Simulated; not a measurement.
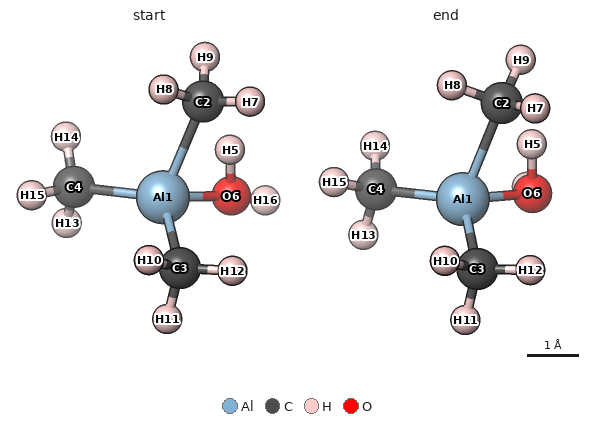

The structure of C$_{3}$H$_{11}$AlO before (left) and after (right) a constrained relaxation, at one scale.

The picture is a ball-and-stick view, seen at a tilt.

The reaction that was planned forms Al1–O6, C2–H5 and breaks Al1–C2, H5–O6 (atoms numbered from 1 in input order).

Computed with RKS PBE0-D4/def2-SVP. Set-up: held fixed: the distance between atoms 1 (Al) and 6 (O), the distance between atoms 2 (C) and 5 (H), the distance between atoms 1 (Al) and 2 (C), the distance between atoms 5 (H) and 6 (O), counting from 1; force threshold 0.04 eV/Å; at most 150 steps.

Question: Summarise the run.

Answer: H16 moves most after the best rigid fit: 0.78 Å. By element the largest moves are H 0.78 Å, C 0.11 Å, O 0.11 Å, Al 0.08 Å. Near-neighbour distances that change, for instance: Al1–C3 1.997 → 1.957 Å, Al1–C4 1.997 → 1.968 Å, C2–H8 1.095 → 1.106 Å, C2–H9 1.095 → 1.106 Å. Bond angles that change, for instance: Al1–O6–H16 172.9° → 124.2°, H5–O6–H16 120.9° → 112.9°, Al1–C2–H9 123.0° → 130.1°. Groups turn about Al1–C2 by about 20°. The energy falls by 29.0 kJ/mol in 15 accepted moves (18 points after the start). Largest force component: 1.1 eV/Å at the start, 0.0097 eV/Å at the end. The line search rejected the trial steps at points 9, 15, 17 of the run. The forces were under the threshold at step 11, but the run went on from there.

The PBE0-D4/def2-SVP run behind this (16 atoms in its input) took 24 s of wall time on 8 threads of Arm Neoverse V1. Launch command: `dft run in.yaml --threads 8 --pin off --events-out ev --progress --plain --max-ram 19148MiB`. The host was shared with other jobs. The program was a development build.
